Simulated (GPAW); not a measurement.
# MgCo₃C: crystal density minus free atoms

MgCo₃C (space group Pm3̄m, No. 221); a = 3.784 Å. Plotted is the PBE density from GPAW (a 550 eV cutoff and 6 × 6 × 6 k-points) minus the superposed densities of free spherical atoms, in a plane that holds the shortest Co–C distance. The geometry is the one relaxed with PBE. The run is spin-polarised and started ferromagnetic. Red marks more electrons than in the free atoms, blue fewer; grey discs hide the 0.65 Å about each nucleus in or near the plane.

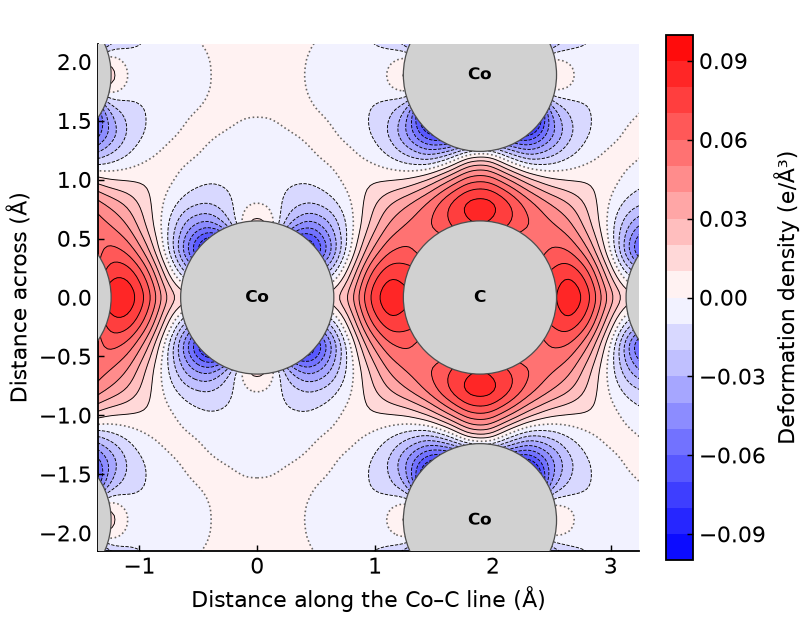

## Questions

1. Does electron density gather or thin out halfway between Co and C?
2. By how much does the density change from one colour step to the next?

## Answers

1. It gathers: the map stands at 0.074 e/Å³ there.
2. By 0.01 e/Å³.

Counted over the region closer to an atom than to any other, the charges are C −0.29 e, Co −0.01 e and Mg +0.33 e (positive where electrons were lost). Charges counted in this way are much smaller than oxidation numbers. In the whole cell, more than half an ångström from the nuclei, the deformation density runs from −0.159 to 0.490 e/Å³. The structure is taken as given: this run doesn't tell whether it is the form that the compound takes at room conditions.

Values given without a source come from calculations.

Run time: 15 s on 4 MPI ranks of Intel Xeon Platinum 8581C at 2.30GHz (Emerald Rapids), shared host (GPAW, SCF and density, PBE, spin-polarised, MgCo3C, 5 atoms, k-mesh 6×6×6, cutoff 550 eV).
